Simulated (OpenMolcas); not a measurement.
# CISD/6-31G(d) (Cartesian functions, electric field 0.005 a.u., field axis z) run of NaSH (SMILES [Na][SH])

What is the energy difference between two shapes of NaSH at CISD/6-31G* (Cartesian functions, electric field 0.005 a.u., field axis z)? 

Program for the calculation: OpenMolcas 26.06.

6 further runs of the same task are left out: 4 that didn't finish, 2 set aside as unsound or not needed.

## (1) The molecule

NaSH: 3 atoms, total charge 0, spin state singlet. SMILES: `[Na][SH]`. Geometry: relaxed at PBE0-D4/def2-TZVP.

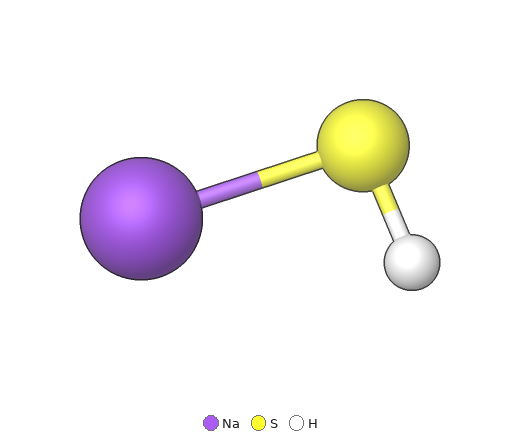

The structure, seen from a chosen angle (sodium purple, sulfur yellow, hydrogen white).

## (2) The energy at CISD/6-31G(d) (Cartesian functions, electric field 0.005 a.u., field axis z)

Contents of test.inp:

```
* HNaS CISD
>>> EXPORT MOLCAS_PRINT=2

&GATEWAY
  Coord
  3
  angstrom
  Na       1.522800      -0.206700       0.802700
  S       -0.548100       0.679300      -0.223400
  H       -0.985700      -0.537400      -0.592500
  Basis=6-31G*
  Group=NoSym

&SEWARD

&FFPT
  Dipole
  Z -0.005

&SCF
  PrOrbitals=1 2

&MOTRA
  Frozen=6

&GUGA
  Electrons=16
  Spin=1
  Inactive=8
  Active=0
  CIAll=1

&CPF
  SDCI
```

Run with:

```console
$ export MOLCAS_MEM=1860
$ pymolcas test.inp > test.log
```

What it wrote (excerpt; [...] marks lines left out):

```text
--- Start Module: gateway ---
[...]
--- Stop Module: gateway /rc=_RC_ALL_IS_WELL_ ---
[...]
      Basis functions           40
[...]
       Convergence after  10 Iterations
[...]
::    Total SCF energy                               -559.9750805039
[...]
      Total spin, S                                     0.0000000000
[...]
      *** WARNING: Default frozen orbitals is overwritten by user input.
      *** Default values:   7
[...]
--- Start Module: guga ---
[...]
--- Stop Module: guga /rc=_RC_ALL_IS_WELL_ ---
--- Start Module: cpf ---
[...]
      Active orbitals                            0       0
[...]
      Spin quantum number                      0.0
[...]
     FINAL CI ENERGY          -560.11590336
     FINAL CORRELATION ENERGY   -0.14082285  REFERENCE ENERGY    -559.97508050
[...]
     REL. CI ENERGY           -560.11590336
[...]
      Total electronic charge=   28.000000
      Total            charge=    0.000000
[...]
      Dipole Moment (debye):
      Origin of the operator (angstrom)=    0.2947    0.2935    0.1914
                   X=  7.1299E+00               Y= -3.7738E+00               Z=  3.8529E+00           Total=  8.9399E+00
      Quadrupole Moment (debye*angstrom):
[...]
--- Stop Module: cpf /rc=_RC_ALL_IS_WELL_ ---
[...]
```

It took 2.1 s on 1 thread of Intel Xeon 6975P-C (Granite Rapids), shared host; peak memory 0.38 GiB.

## (3) The distorted shape at the same level

Contents of test.inp:

```
* HNaS CISD
&GATEWAY
Coord
3
angstrom
Na       1.462857      -0.174177       0.799445
S       -0.524386       0.620795      -0.225066
H       -0.936932      -0.552769      -0.526465
Basis = 6-31G*
Group = NoSym
&SEWARD
&FFPT
Dipole
Z -0.005
&SCF
PrOrbitals = 1 2
&MOTRA
Frozen = 6
&GUGA
Electrons = 16
Spin = 1
Inactive = 8
Active = 0
CIAll = 1
&CPF
SDCI
```

Run with:

```console
$ export MOLCAS_MEM=1860
$ pymolcas test.inp > test.log
```

What it wrote (excerpt; [...] marks lines left out):

```text
--- Start Module: gateway ---
[...]
--- Stop Module: gateway /rc=_RC_ALL_IS_WELL_ ---
[...]
      Basis functions           40
[...]
       Convergence after  10 Iterations
[...]
::    Total SCF energy                               -559.9710489262
[...]
      Total spin, S                                     0.0000000000
[...]
      *** WARNING: Default frozen orbitals is overwritten by user input.
      *** Default values:   7
[...]
--- Start Module: guga ---
[...]
--- Stop Module: guga /rc=_RC_ALL_IS_WELL_ ---
--- Start Module: cpf ---
[...]
      Active orbitals                            0       0
[...]
      Spin quantum number                      0.0
[...]
     FINAL CI ENERGY          -560.11120573
     FINAL CORRELATION ENERGY   -0.14015680  REFERENCE ENERGY    -559.97104893
[...]
     REL. CI ENERGY           -560.11120573
[...]
      Total electronic charge=   28.000000
      Total            charge=    0.000000
[...]
      Dipole Moment (debye):
      Origin of the operator (angstrom)=    0.2845    0.2731    0.1903
                   X=  6.8117E+00               Y= -3.5319E+00               Z=  3.8550E+00           Total=  8.5869E+00
      Quadrupole Moment (debye*angstrom):
[...]
--- Stop Module: cpf /rc=_RC_ALL_IS_WELL_ ---
[...]
```

Run time: 2.2 s. Hardware: 1 thread of Intel Xeon 6975P-C (Granite Rapids), shared host; peak memory 0.37 GiB.

## (4) What came out

Level: CISD/6-31G* (Cartesian functions, electric field 0.005 a.u., field axis z), 6 core orbitals frozen.

```
                                                    quantity          value
                                   first shape: total energy  -560.11590 Eh
             first shape: dipole moment (mean-field density)         9.31 D
          first shape: HOMO–LUMO gap (Hartree–Fock orbitals)        7.62 eV
    first shape: correlation energy (6 core orbitals frozen)     -140.8 mEh
                               distorted shape: total energy  -560.11121 Eh
         distorted shape: dipole moment (mean-field density)         8.93 D
      distorted shape: HOMO–LUMO gap (Hartree–Fock orbitals)        7.78 eV
distorted shape: correlation energy (6 core orbitals frozen)     -140.2 mEh
                      energy change with the atoms displaced       0.128 eV
```

In words: With the atoms displaced the energy rises by 0.13 eV (2.9 kcal/mol). The first shape isn't relaxed at this level, so the change isn't measured from a minimum. Mulliken charges (first shape) of the mean-field density run from -0.64 on S2 to +0.60 on Na1.
